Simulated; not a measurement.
# Density of states of amorphous 79SiO₂-21B₂O₃ (mol %) by PBEsol, PBE, r²SCAN and HSE06

Amorphous 79SiO₂-21B₂O₃ (mol %). The cell has 96 atoms. It was melted and quenched with a classical force field, then relaxed with PBE. The same atoms were then run with PBEsol, PBE, r²SCAN and HSE06, each at the Γ point alone. Each curve has its zero at its own highest filled level.

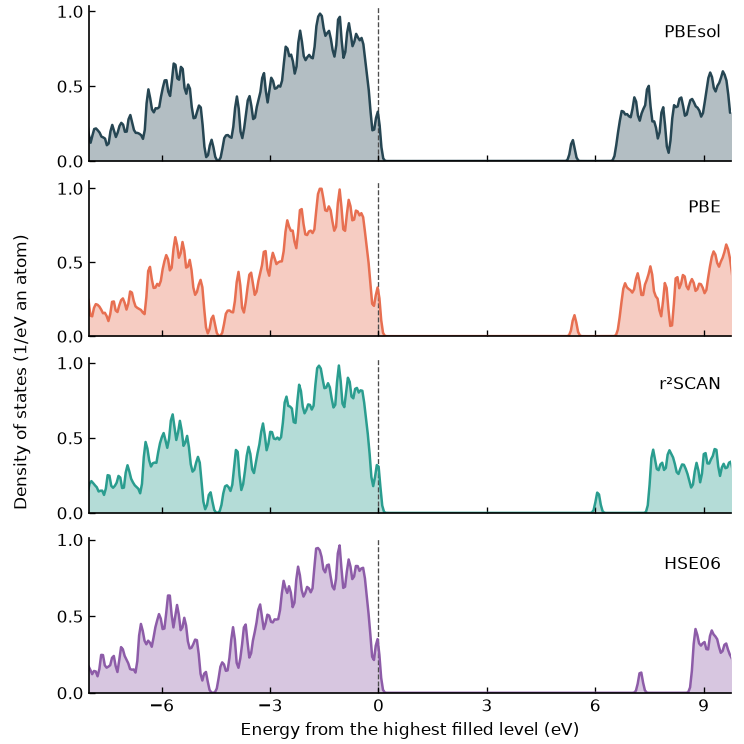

| functional | gap (eV) |
| --- | --- |
| PBEsol | 5.37 |
| PBE | 5.42 |
| r²SCAN | 6.07 |
| HSE06 | 7.25 |

The lone PBEsol peak at 5.4 eV is a single level: the Γ point catches only the bottom of that band here and with the other functionals, and more k-points would fill the empty stretch above it. From PBEsol to HSE06 the gap grows by 1.88 eV, from 5.37 to 7.25 eV.

Values given without a source come from calculations.

Measured cost of the runs behind these results (SCF and DOS, Si11B6O31, 96 atoms, k-mesh 1×1×1), all on 4 threads of Arm Neoverse V2, shared host:

| level | cutoff | wall time |
| --- | --- | --- |
| PBE | 420 eV | 18 s |
| HSE06 | 420 eV | 3.3 min |
| r2SCAN | 500 eV | 41 s |
| PBEsol | 420 eV | 15 s |
